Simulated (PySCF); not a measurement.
**Run report: C$_{6}$H$_{13}$P, NMR shielding calculation**

C$_{6}$H$_{13}$P, SMILES C[C@@H]1CCCCP1, computed with GIAO HSE06/pcSseg-1 NMR shielding, non-relativistic, IEF-PCM chloroform (PySCF 2.14.0).

The geometry comes from this level: GFN2-xTB. It belongs to a series of runs on one base structure; here: solvent chloroform; HSE06/pcSseg-1. Figures and captions count atoms from 1; the log counts them from 0 in places.

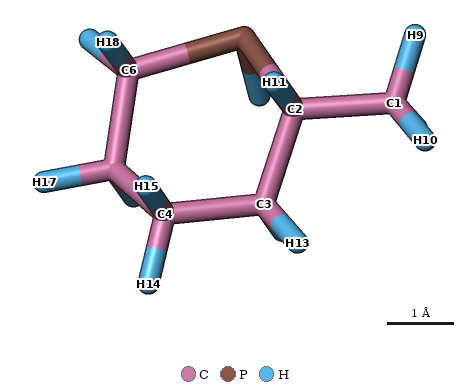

*The input geometry (stick view, seen at a tilt; atoms are numbered from 1 in the order of the input).*

Bond lengths as drawn: C–C 1.52 to 1.53 Å, C–H 1.09 to 1.10 Å, C–P 1.86 to 1.87 Å and H–P 1.41 Å.

**Input file**
```
{"job": {"kind": "nmr", "xc": "HSE06", "basis": "pcSseg-1", "solvent": "chloroform", "pop": true}, "charge": 0, "multiplicity": 1}
C     -2.541991    -0.094334     0.312796
C     -1.098819     0.352069     0.091436
C     -0.402756    -0.517786    -0.953165
C      1.013420    -0.048200    -1.272871
C      1.937416    -0.163788    -0.064965
C      1.495279     0.737510     1.081182
P     -0.204199     0.368574     1.733729
H     -2.572154    -1.121531     0.673378
H     -3.025948     0.540088     1.052977
H     -3.108158    -0.038044    -0.615735
H     -1.104008     1.393846    -0.257978
H     -0.368347    -1.551827    -0.597874
H     -0.999488    -0.506257    -1.870311
H      1.414025    -0.651116    -2.091365
H      0.984147     0.991380    -1.608664
H      1.957831    -1.202868     0.275057
H      2.954965     0.108460    -0.359143
H      1.495669     1.785315     0.763344
H      2.189332     0.653128     1.922714
H     -0.021366    -1.023940     1.782424
```

The first line tells a small driver script what to run in PySCF; the rest is the geometry in Å.

Hardware: 1 CPU thread, shared host.

Command:
```bash
OMP_NUM_THREADS=1 python <driver script> task.json out
```

**Output**
```
coarse grid: 16200 points
cycle   1  E = -577.2857189811  dE =  5.957e-01  |g| = 4.565e-01  |ddm| = 3.896e+00
cycle   2  E = -577.2524851419  dE =  3.323e-02  |g| = 5.839e-01  |ddm| = 1.016e+00
cycle   3  E = -577.3438834916  dE = -9.140e-02  |g| = 5.633e-02  |ddm| = 5.990e-01
cycle   4  E = -577.3445349063  dE = -6.514e-04  |g| = 2.470e-02  |ddm| = 8.155e-02
cycle   5  E = -577.3446743437  dE = -1.394e-04  |g| = 4.987e-03  |ddm| = 2.163e-02
cycle   6  E = -577.3446801641  dE = -5.820e-06  |g| = 1.119e-03  |ddm| = 5.647e-03
final grid: 149016 points
cycle   7  E = -577.3969916276  dE = -8.287e-05  |g| = 7.555e-03  |ddm| = 4.820e-02
cycle   8  E = -577.3969822397  dE =  9.388e-06  |g| = 9.434e-03  |ddm| = 1.483e-02
cycle   9  E = -577.3970054954  dE = -2.326e-05  |g| = 8.103e-04  |ddm| = 8.862e-03
cycle  10  E = -577.3970055946  dE = -9.916e-08  |g| = 3.197e-04  |ddm| = 1.116e-03
cycle  11  E = -577.3970056182  dE = -2.360e-08  |g| = 4.410e-05  |ddm| = 2.641e-04
cycle  12  E = -577.3970056186  dE = -4.466e-10  |g| = 1.348e-05  |ddm| = 5.875e-05
```

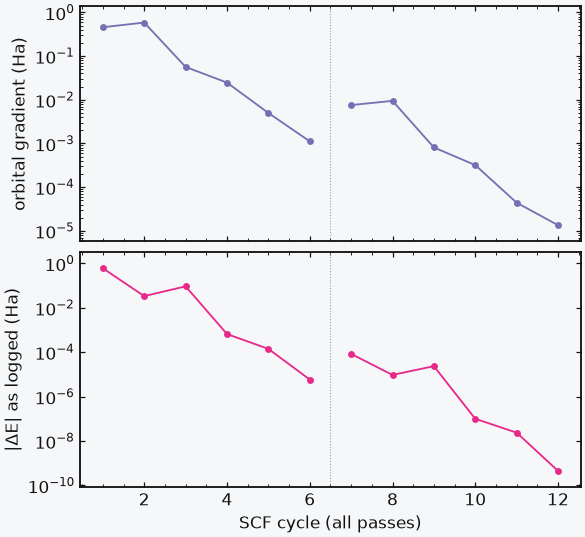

*Convergence of the self-consistent field: orbital gradient and size of the energy change against the SCF cycle. The dotted line marks the change from a coarse to the final integration grid.*

The first 6 cycles use a coarse grid, the final grid takes over at cycle 7, and the field converges after 12 cycles in all.

```
converged SCF energy = -577.3970056186

GIAO shielding tensors (ppm)
atom      isotropic    diamagn.    paramagn.     s11        s22        s33       span
  0 C      162.256     245.632     -83.376    141.865    156.391    188.512     46.647
  1 C      153.432     251.000     -97.568    142.624    152.251    165.421     22.798
  2 C      142.337     248.336    -105.999    128.895    143.397    154.720     25.825
  3 C      154.111     247.167     -93.056    150.085    156.032    156.217      6.131
  4 C      152.430     247.147     -94.716    141.122    152.435    163.734     22.613
  5 C      162.014     251.947     -89.933    150.527    165.883    169.631     19.104
  6 P      377.490     966.617    -589.128    351.709    370.022    410.738     59.029
  7 H       30.907      29.700       1.208     27.000     29.148     36.574      9.574
  8 H       30.396      28.704       1.691     25.718     28.175     37.295     11.577
  9 H       30.403      28.950       1.453     25.899     27.685     37.625     11.726
 10 H       30.336      33.035      -2.699     26.482     29.552     34.973      8.491
 11 H       30.513      32.572      -2.059     27.561     29.504     34.473      6.912
 12 H       29.545      31.951      -2.407     24.427     28.857     35.350     10.923
 13 H       29.751      30.203      -0.452     24.482     27.872     36.899     12.418
 14 H       30.321      31.630      -1.309     26.875     28.407     35.679      8.804
 15 H       30.361      30.963      -0.602     27.331     28.067     35.686      8.356
 16 H       29.504      29.315       0.190     24.432     27.505     36.576     12.145
 17 H       30.254      31.136      -0.882     26.593     28.103     36.066      9.472
 18 H       29.936      29.698       0.238     24.297     27.883     37.629     13.332
 19 H       28.864      31.285      -2.422     26.437     27.602     32.552      6.114
```

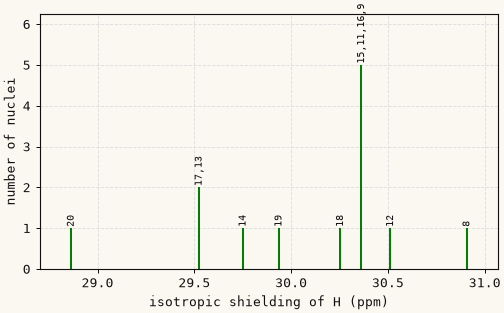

*Isotropic shieldings of the hydrogen nuclei in this fixed geometry, labelled by atom number; shielding grows to the right, so chemical shift grows to the left.*

The least shielded is H20 (28.9 ppm), the most shielded H8 (30.9 ppm).

**Summary**

```tsv
quantity	value
outcome	converged
total energy	−577.397006 hartree
HOMO	−6.26 eV
LUMO	0.81 eV
dipole moment	1.89 D
isotropic shielding, C	142.3 to 162.3 ppm
isotropic shielding, P	377.5 ppm
isotropic shielding, H	28.9 to 30.9 ppm
wall time	2 min
peak memory	1.2 GiB
```

**Remarks**

Settings noted for this run: solvent chloroform; HSE06/pcSseg-1.
